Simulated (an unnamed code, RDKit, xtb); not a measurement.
**Isomers of C4H11O2P, a sample narrowed down**

Which of a sample of isomers of C4H11O2P is the most stable in the gas at 298.15 K, and what are its properties? The sample is small against all isomers, and the most stable one of this formula need not be in it.

Plan: many cheap relaxations first (GFN2-xTB), then density-functional screening, relaxation at B3LYP/def2-SVP, vibrations (at GFN2-xTB) and a final energy. The numbers are computed, not measured.

## (1) Candidates

Isomers were taken from a list of plausible structures; this is a sample, not all of them. That gives 6 candidates.

| label | SMILES | spin |
| --- | --- | --- |
| c020 | CCC[P@H](=O)CO | singlet |
| c041 | CCP(=O)(O)CC | singlet |
| c282 | COCP(C)(C)=O | singlet |
| c299 | CCC[P@](C)(=O)O | singlet |
| c687 | C[P@H](=O)CCCO | singlet |
| c912 | CC(C)[P@](C)(=O)O | singlet |

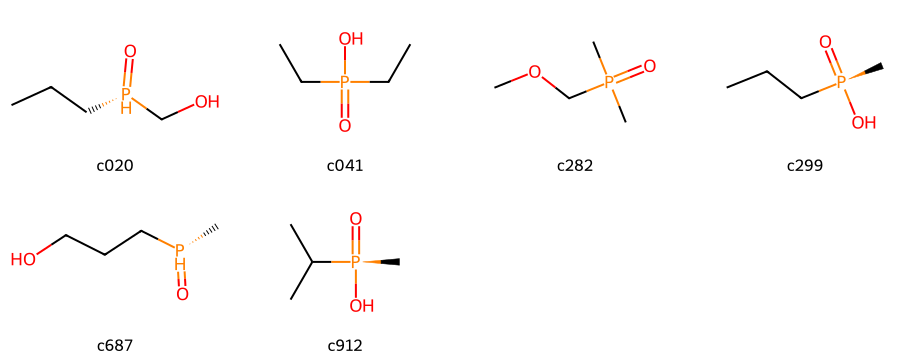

Structural formulas of the candidates.

Candidates are built by distance geometry, with a force field where one applies, in up to four conformers (letters a to d).

## (2) Cheap relaxation of all starts

All 23 starts are relaxed the same way. One of them, c687b (taken from a list of plausible isomers, embedded by distance geometry and MMFF94), in full:

Contents of start.xyz:

```xyz
18
c687b
C      3.596749     2.098737    -0.315614
C      1.314345     0.497340     0.040520
C     -0.007919     0.201944     0.732329
C     -1.152246     1.078299     0.209163
O      2.135954     2.261639     1.927607
O     -0.854224     2.477730     0.507434
P      1.977722     2.180907     0.445659
H      3.488695     1.924434    -1.388176
H      4.202373     1.267906     0.114627
H      4.095479     3.069447    -0.152106
H      1.169797     3.163960    -0.191088
H      1.213288     0.432583    -1.053214
H      2.067698    -0.204585     0.331113
H      0.114116     0.308267     1.784101
H     -0.242799    -0.896796     0.517142
H     -2.080124     0.815137     0.713096
H     -1.308646     0.984002    -0.848968
H     -0.760539     2.559212     1.459016
```

Command:

```console
$ xtb start.xyz --gfn 2 --opt
```

The log of the run (excerpt; [...] marks lines left out):

```text
* xtb version 6.7.1
[...]
          :  # basis functions                  45          :
[...]
          :  # electrons                        44          :
[...]
          :  Hamiltonian                  GFN2-xTB          :
[...]
          :  net charge                          0          :
          :  unpaired electrons                  0          :
[...]
   *** convergence criteria satisfied after 12 iterations ***
[...]
   *** GEOMETRY OPTIMIZATION CONVERGED AFTER 14 ITERATIONS ***
[...]
   *** convergence criteria satisfied after 3 iterations ***
[...]
         ::                     SUMMARY                     ::
         :::::::::::::::::::::::::::::::::::::::::::::::::::::
         :: total energy             -24.877271935754 Eh    ::
         :: gradient norm              0.000438261315 Eh/a0 ::
         :: HOMO-LUMO gap              8.376509695934 eV    ::
         ::.................................................::
         :: SCC energy               -25.137482383204 Eh    ::
         :: -> isotropic ES            0.052929621630 Eh    ::
         :: -> anisotropic ES          0.004223492231 Eh    ::
         :: -> anisotropic XC          0.007392191627 Eh    ::
         :: -> dispersion             -0.012629035058 Eh    ::
         :: repulsion energy           0.260210447450 Eh    ::
         :: add. restraining           0.000000000000 Eh    ::
         :: total charge               0.000000000000 e     ::
         :::::::::::::::::::::::::::::::::::::::::::::::::::::
[...]
        22        2.0000           -0.4102653             -11.1639 (HOMO)
        23                         -0.1024342              -2.7874 (LUMO)
[...]
     #   Z          covCN         q      C6AA      α(0)
     1   6 C        3.700    -0.106    22.690     6.812
     2   6 C        3.754    -0.043    21.402     6.597
     3   6 C        3.883    -0.064    21.669     6.618
     4   6 C        3.678     0.080    19.457     6.319
     5   8 O        0.808    -0.360    20.914     6.130
     6   8 O        1.727    -0.402    20.869     6.168
     7  15 P        3.801     0.025   159.114    22.659
     8   1 H        0.926     0.057     2.234     2.337
     9   1 H        0.926     0.067     2.121     2.277
    10   1 H        0.927     0.068     2.106     2.269
    11   1 H        0.977     0.069     2.093     2.261
    12   1 H        0.926     0.056     2.248     2.345
    13   1 H        0.927     0.061     2.193     2.316
    14   1 H        0.924     0.059     2.211     2.326
[...]
     #   Z sym  total        # sym  WBO       # sym  WBO       # sym  WBO
 ---------------------------------------------------------------------------
     1   6 C    3.997 --     7 P    1.006     8 H    0.963     9 H    0.952
                            10 H    0.952
     2   6 C    3.999 --     3 C    1.003     7 P    0.962    12 H    0.955
                            13 H    0.939
     3   6 C    3.997 --     2 C    1.003     4 C    0.998    15 H    0.975
                            14 H    0.968
     4   6 C    3.955 --     6 O    0.998     3 C    0.998    17 H    0.972
                            16 H    0.971
     5   8 O    2.276 --     7 P    2.092
     6   8 O    2.087 --     4 C    0.998    18 H    0.873     7 P    0.142
     7  15 P    5.282 --     5 O    2.092     1 C    1.006     2 C    0.962
                            11 H    0.878     6 O    0.142
     8   1 H    0.997 --     1 C    0.963
[...]
molecular dipole:
                 x           y           z       tot (Debye)
 q only:       -0.164      -0.814      -0.756
   full:       -0.090      -0.986      -0.890       3.384
molecular quadrupole (traceless):
[...]
          | TOTAL ENERGY              -24.877271935754 Eh   |
          | GRADIENT NORM               0.000438261315 Eh/α |
          | HOMO-LUMO GAP               8.376509695934 eV   |
           -------------------------------------------------
[...]
```

## (3) The minima found

23 of the 23 relaxations converged. 23 distinct structures remain, the lowest 22 here:

| label | start | SMILES after | spin | energy (kcal/mol) |
| --- | --- | --- | --- | --- |
| c912b | drawn | CC(C)[P@](C)(=O)O | singlet | 0.0 |
| c912a | drawn | CC(C)[P@](C)(=O)O | singlet | 0.1 |
| c912c | drawn | CC(C)[P@](C)(=O)O | singlet | 0.1 |
| c299d | drawn | CCC[P@](C)(=O)O | singlet | 1.6 |
| c299a | drawn | CCC[P@](C)(=O)O | singlet | 1.6 |
| c299b | drawn | CCC[P@](C)(=O)O | singlet | 1.7 |
| c041c | drawn | CCP(=O)(O)CC | singlet | 1.9 |
| c041b | drawn | CCP(=O)(O)CC | singlet | 1.9 |
| c041a | drawn | CCP(=O)(O)CC | singlet | 2.0 |
| c299c | drawn | CCC[P@](C)(=O)O | singlet | 2.0 |
| c041d | drawn | CCP(=O)(O)CC | singlet | 2.8 |
| c687b | drawn | C[P@H](=O)CCCO | singlet | 25.2 |
| c020a | drawn | CCC[P@H](=O)CO | singlet | 30.8 |
| c687c | drawn | C[P@H](=O)CCCO | singlet | 31.3 |
| c687a | drawn | C[P@H](=O)CCCO | singlet | 31.5 |
| c020b | drawn | CCC[P@H](=O)CO | singlet | 32.2 |
| c020c | drawn | CCC[P@H](=O)CO | singlet | 32.3 |
| c020d | drawn | CCC[P@H](=O)CO | singlet | 32.7 |
| c687d | drawn | C[P@H](=O)CCCO | singlet | 33.6 |
| c282b | drawn | COCP(C)(C)=O | singlet | 33.8 |
| c282a | drawn | COCP(C)(C)=O | singlet | 34.1 |
| c282d | drawn | COCP(C)(C)=O | singlet | 35.6 |

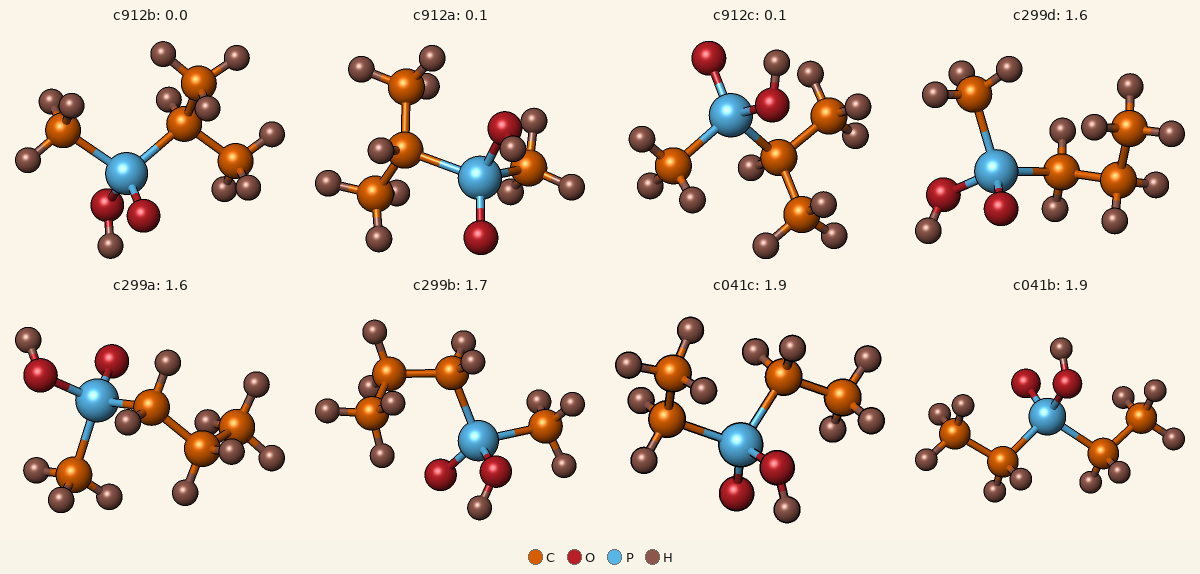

The 8 lowest minima that did not fall apart, with their GFN2-xTB energies in kcal/mol.

## (4) Screening with a density functional

A choice of the minima (the low ones first, few conformers of a pattern, up to a cap) and the lowest that fell apart get a single point at r2SCAN-D4/def2-SVP on the tight-binding geometry, and one at HF/STO-3G for comparison. The lowest singlets are also tried as triplets at the same geometry (label ending in t). Within 30 kcal/mol but not screened, among others: c912c, c299b, c041a, c299c, c041d. The first, c912b:

Contents of input.yaml:

```yaml
crystal:
  periodic: [false, false, false]
  atoms:
    - {symbol: C, position_ang: [-2.251990, 0.949091, -0.478182]}
    - {symbol: C, position_ang: [-1.185056, 1.195269, 0.577448]}
    - {symbol: C, position_ang: [-1.208581, 2.630698, 1.078559]}
    - {symbol: C, position_ang: [1.755902, 1.103776, 1.040292]}
    - {symbol: O, position_ang: [0.681792, 1.585296, -1.488483]}
    - {symbol: O, position_ang: [0.444993, -0.727988, -0.449782]}
    - {symbol: P, position_ang: [0.449202, 0.874881, -0.224475]}
    - {symbol: H, position_ang: [-2.067273, 1.591685, -1.337222]}
    - {symbol: H, position_ang: [-2.227135, -0.087119, -0.810962]}
    - {symbol: H, position_ang: [-3.244213, 1.164255, -0.084603]}
    - {symbol: H, position_ang: [-1.310198, 0.495902, 1.407672]}
    - {symbol: H, position_ang: [-0.511660, 2.769926, 1.902850]}
    - {symbol: H, position_ang: [-2.206227, 2.899391, 1.423324]}
    - {symbol: H, position_ang: [-0.928072, 3.301893, 0.267909]}
    - {symbol: H, position_ang: [1.550904, 0.512442, 1.926030]}
    - {symbol: H, position_ang: [2.693388, 0.781619, 0.591662]}
    - {symbol: H, position_ang: [1.832100, 2.155756, 1.295121]}
    - {symbol: H, position_ang: [0.611927, -0.884997, -1.380838]}
basis:
  gaussian:
    orbitals: def2-SVP
hamiltonian:
  xc: {name: r2SCAN}
  dispersion: d4
scf:
  lower_state_search: "off"
```

Command:

```console
$ dft run input.yaml --threads 4 --pin off --max-ram 7830MiB --events-out events.jsonl --progress --plain --runs-dir runs
```

The log of the run (excerpt; [...] marks lines left out):

```text
Warning: RAYON_NUM_THREADS=4 ignored (pool sized by the plan → 4); use --threads N
Functional definition: r2SCAN
  name "r2SCAN"
[...]
1763 factors; their error is unknown
[...]
mean field -17697.45144956 eV, -650.3693450077 hartree, gradient 8.8e-6 eV, S^2 0.000000; 0 other end points of the search recorded, 0 dependent functions left out
reference -17697.45146082 eV, -650.3693454216 hartree; 33, 33 occupied and 124, 124 virtual orbitals, 1763 factors
Total energy: -17697.57313902 eV, -650.3738170132 hartree
Checks for a lower state left out: stability, starts, cluster_reference, orbital_swaps, neighbouring_geometries, increment
```

It took 0.9 s on 4 threads of AMD EPYC 9R45 (Zen 5), shared host; peak memory 0.24 GiB.

Relative energies in kcal/mol, each column from its lowest structure that stays in one piece:

| label | SMILES | spin | GFN2-xTB | HF/STO-3G | r2SCAN-D4/def2-SVP |
| --- | --- | --- | --- | --- | --- |
| c912b | CC(C)[P@](C)(=O)O | singlet | 0.0 | 0.9 | 0.0 |
| c912a | CC(C)[P@](C)(=O)O | singlet | 0.1 | 0.9 | 0.3 |
| c041b | CCP(=O)(O)CC | singlet | 1.9 | 0.3 | 0.9 |
| c299a | CCC[P@](C)(=O)O | singlet | 1.6 | 0.0 | 1.3 |
| c041c | CCP(=O)(O)CC | singlet | 1.9 | 0.9 | 1.4 |
| c299d | CCC[P@](C)(=O)O | singlet | 1.6 | 0.6 | 1.8 |
| c687b | C[P@H](=O)CCCO | singlet | 25.2 | 19.4 | 31.4 |
| c912bt | CC(C)[P@](C)(=O)O | triplet | – | – | 168.9 |
| c041bt | CCP(=O)(O)CC | triplet | – | – | 171.3 |

## (5) Refinement at B3LYP/def2-SVP

3 candidates are relaxed at B3LYP/def2-SVP (chosen among the lowest in one piece, one conformer a pattern). The first, c912b:

Contents of input.yaml:

```yaml
crystal:
  periodic: [false, false, false]
  atoms:
    - symbol: C
      position_ang: [-2.251990, 0.949091, -0.478182]
    - symbol: C
      position_ang: [-1.185056, 1.195269, 0.577448]
    - symbol: C
      position_ang: [-1.208581, 2.630698, 1.078559]
    - symbol: C
      position_ang: [1.755902, 1.103776, 1.040292]
    - symbol: O
      position_ang: [0.681792, 1.585296, -1.488483]
    - symbol: O
      position_ang: [0.444993, -0.727988, -0.449782]
    - symbol: P
      position_ang: [0.449202, 0.874881, -0.224475]
    - symbol: H
      position_ang: [-2.067273, 1.591685, -1.337222]
    - symbol: H
      position_ang: [-2.227135, -0.087119, -0.810962]
    - symbol: H
      position_ang: [-3.244213, 1.164255, -0.084603]
    - symbol: H
      position_ang: [-1.310198, 0.495902, 1.407672]
    - symbol: H
      position_ang: [-0.511660, 2.769926, 1.902850]
    - symbol: H
      position_ang: [-2.206227, 2.899391, 1.423324]
    - symbol: H
      position_ang: [-0.928072, 3.301893, 0.267909]
    - symbol: H
      position_ang: [1.550904, 0.512442, 1.926030]
    - symbol: H
      position_ang: [2.693388, 0.781619, 0.591662]
    - symbol: H
      position_ang: [1.832100, 2.155756, 1.295121]
    - symbol: H
      position_ang: [0.611927, -0.884997, -1.380838]
basis:
  gaussian:
    orbitals: def2-SVP
scf:
  lower_state_search: "off"
total_charge: 0
hamiltonian:
  xc: {name: B3LYP}
relax:
  f_tol: 0.006
```

Command:

```console
$ dft run input.yaml --threads 4 --pin off --max-ram 7830MiB --events-out events.jsonl --progress --plain --runs-dir runs
```

The log of the run (excerpt; [...] marks lines left out):

```text
Warning: RAYON_NUM_THREADS=4 ignored (pool sized by the plan → 4); use --threads N
[...]
Functional definition: B3LYP
  name "B3LYP"
[...]
1724 factors; integrals over basis functions are off by at most 3.1e-4 eV
[...]
mean field -17703.25147632 eV, -650.5824920599 hartree, gradient 6.8e-6 eV, S^2 0.000000; 0 other end points of the search recorded, 0 dependent functions left out
[...]
reference -17703.25174028 eV, -650.5825017604 hartree; 33, 33 occupied and 124, 124 virtual orbitals, 1724 factors
relax step   1: F+E_penalty+E_count = -17703.25147632 eV  Δ(F+E_penalty+E_count) = +0.000e0 eV  max|allowed force component| = 1.903e0 eV/Å  Δτ_max = 0.0000 Å  (16 SCF iters, accepted)
[...]
relax step   4: F+E_penalty+E_count = -17703.36304547 eV  Δ(F+E_penalty+E_count) = -1.346e-3 eV  max|allowed force component| = 7.562e-2 eV/Å  Δτ_max = 0.0154 Å  (21 SCF iters, accepted)
[...]
Atom 9 at    -3.247296     1.095362    -0.018141 Å, force     0.000174     0.000357     0.000986 eV/Å
Atom 10 at    -1.223666     0.557310     1.412583 Å, force    -0.000301    -0.000631     0.000972 eV/Å
Atom 11 at    -0.489292     2.923490     1.814072 Å, force     0.000296     0.000168     0.000387 eV/Å
Atom 12 at    -2.227471     2.903255     1.452888 Å, force    -0.000614    -0.000358    -0.000107 eV/Å
Atom 13 at    -1.063385     3.392352     0.193689 Å, force    -0.000136     0.000972    -0.000237 eV/Å
Atom 14 at     1.539075     0.360343     1.914593 Å, force     0.000568     0.000406     0.000558 eV/Å
Atom 15 at     2.725158     0.739879     0.623446 Å, force    -0.000536    -0.000347    -0.000395 eV/Å
Atom 16 at     1.842613     2.067394     1.429774 Å, force    -0.000383    -0.000127    -0.000406 eV/Å
Atom 17 at     0.554223    -0.875754    -1.447466 Å, force    -0.001049    -0.002507     0.004081 eV/Å
Dipole moment:    -0.131215    -0.203870     0.464173 e Å
Checks for a lower state left out: stability, starts, cluster_reference, orbital_swaps, neighbouring_geometries, increment
```

Wall time 17 s (4 threads of AMD EPYC 9R45 (Zen 5), shared host); peak memory 0.45 GiB.

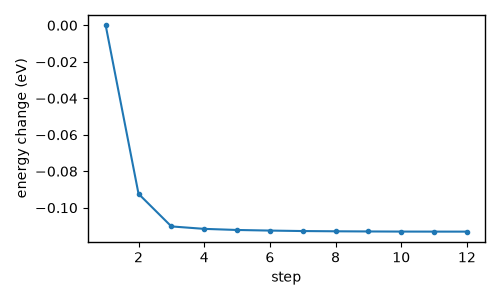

Energy along the run, all evaluated steps.

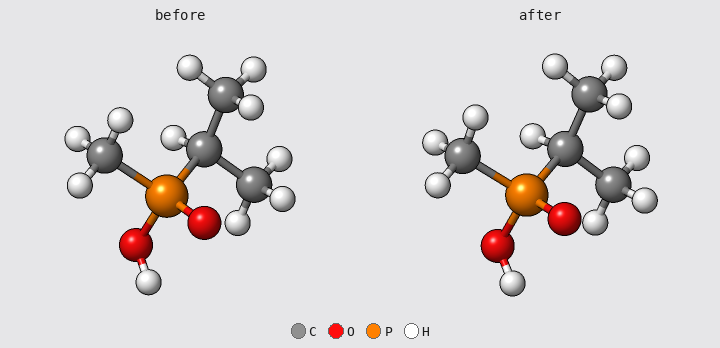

Before and after, at one scale.

After the run. Some bond lengths: C1–C2 1.536 Å, C2–C3 1.536 Å, C2–P7 1.842 Å, C4–P7 1.820 Å, O5–P7 1.497 Å, O6–P7 1.650 Å, C1–H8 1.101 Å, C1–H9 1.100 Å, C1–H10 1.102 Å, C2–H11 1.105 Å, C3–H12 1.102 Å, C3–H13 1.102 Å, C3–H14 1.102 Å, C4–H15 1.100 Å, C4–H16 1.100 Å, C4–H17 1.099 Å. Some angles: C1–C2–C3 112.0°, C1–C2–P7 109.1°, C3–C2–P7 110.6°, C2–P7–C4 108.1°, C2–P7–O5 114.4°, C2–P7–O6 102.9°, C4–P7–O5 115.3°, C4–P7–O6 101.6°, O5–P7–O6 113.2°, C1–C2–H11 109.1°.

## (6) The relaxed candidates

| label | spin | r2SCAN-D4/def2-SVP (kcal/mol) | B3LYP/def2-SVP, relaxed (kcal/mol) | time |
| --- | --- | --- | --- | --- |
| c041b | singlet | 0.9 | 0.0 | 13 s |
| c299a | singlet | 1.3 | 0.2 | 22 s |
| c912b | singlet | 0.0 | 0.3 | 17 s |

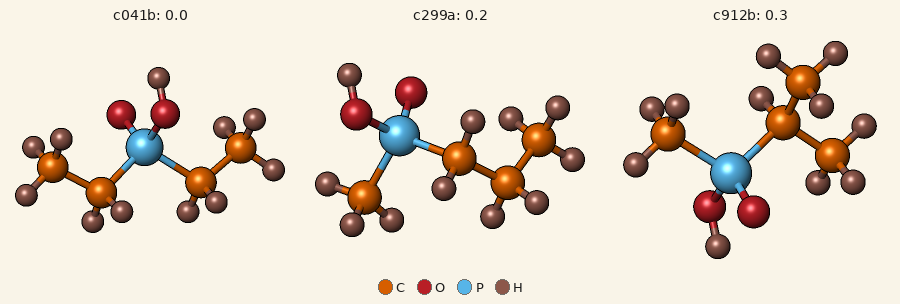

The relaxed structures, with energies at B3LYP/def2-SVP in kcal/mol.

## (7) Are they minima? Harmonic frequencies

The lowest few in one piece go on as finalists. In this search the thermal terms come from GFN2-xTB at its own nearest minimum. The first, c041b:

Contents of start.xyz:

```xyz
18
c041b
C     -1.933239     2.400375    -1.977321
C     -1.629143     1.639999    -0.682835
C      0.232493    -0.034683     0.861213
C      1.582790    -0.753709     0.938982
O      0.209041    -0.068887    -1.949267
O      1.057870     2.056228    -0.670439
P     -0.008725     0.797817    -0.747599
H     -2.933749     2.858137    -1.940775
H     -1.891102     1.722072    -2.842703
H     -1.197333     3.202983    -2.140441
H     -2.384016     0.856099    -0.499809
H     -1.635005     2.310738     0.192853
H      1.653615     2.006576    -1.433113
H     -0.601142    -0.748984     0.973635
H      0.127488     0.719140     1.659637
H      2.412882    -0.034737     0.859151
H      1.682559    -1.478114     0.116756
H      1.689289    -1.291988     1.893347
```

Command:

```console
$ xtb start.xyz --gfn 2 --ohess tight
```

The log of the run (excerpt; [...] marks lines left out):

```text
* xtb version 6.7.1
[...]
          :  # basis functions                  45          :
[...]
          :  # electrons                        44          :
[...]
          :  Hamiltonian                  GFN2-xTB          :
[...]
          :  net charge                          0          :
          :  unpaired electrons                  0          :
[...]
   *** convergence criteria satisfied after 11 iterations ***
[...]
   *** GEOMETRY OPTIMIZATION CONVERGED AFTER 10 ITERATIONS ***
[...]
   *** convergence criteria satisfied after 3 iterations ***
[...]
         ::                     SUMMARY                     ::
         :::::::::::::::::::::::::::::::::::::::::::::::::::::
         :: total energy             -24.914316975673 Eh    ::
         :: gradient norm              0.000358128525 Eh/a0 ::
         :: HOMO-LUMO gap              8.621013914406 eV    ::
         ::.................................................::
         :: SCC energy               -25.187383276207 Eh    ::
         :: -> isotropic ES            0.061654634998 Eh    ::
         :: -> anisotropic ES          0.003758056451 Eh    ::
         :: -> anisotropic XC          0.009437975586 Eh    ::
         :: -> dispersion             -0.012365574648 Eh    ::
         :: repulsion energy           0.273066300534 Eh    ::
         :: add. restraining           0.000000000000 Eh    ::
         :: total charge               0.000000000000 e     ::
         :::::::::::::::::::::::::::::::::::::::::::::::::::::
[...]
        22        2.0000           -0.4036841             -10.9848 (HOMO)
        23                         -0.0868676              -2.3638 (LUMO)
[...]
molecular dipole:
                 x           y           z       tot (Debye)
 q only:       -0.115       0.509       0.692
   full:       -0.195       0.601       0.888       2.770
molecular quadrupole (traceless):
[...]
          | TOTAL ENERGY              -24.914316975674 Eh   |
          | TOTAL ENTHALPY            -24.755184463345 Eh   |
          | TOTAL FREE ENERGY         -24.801149810364 Eh   |
          | GRADIENT NORM               0.000358037569 Eh/α |
[...]
```

## (8) Thermal terms of the finalists

As xtb prints them, at 298.15 K, with its own treatment of low modes:

| label | SMILES | spin | lowest mode (cm⁻¹) | zero-point (kcal/mol) | G − E (kcal/mol) |
| --- | --- | --- | --- | --- | --- |
| c041b | CCP(=O)(O)CC | singlet | 60 | 92.9 | 71.0 |
| c299a | CCC[P@](C)(=O)O | singlet | 48 | 92.8 | 71.3 |
| c912b | CC(C)[P@](C)(=O)O | singlet | 47 | 92.5 | 70.9 |

[end of part 1 of 2]
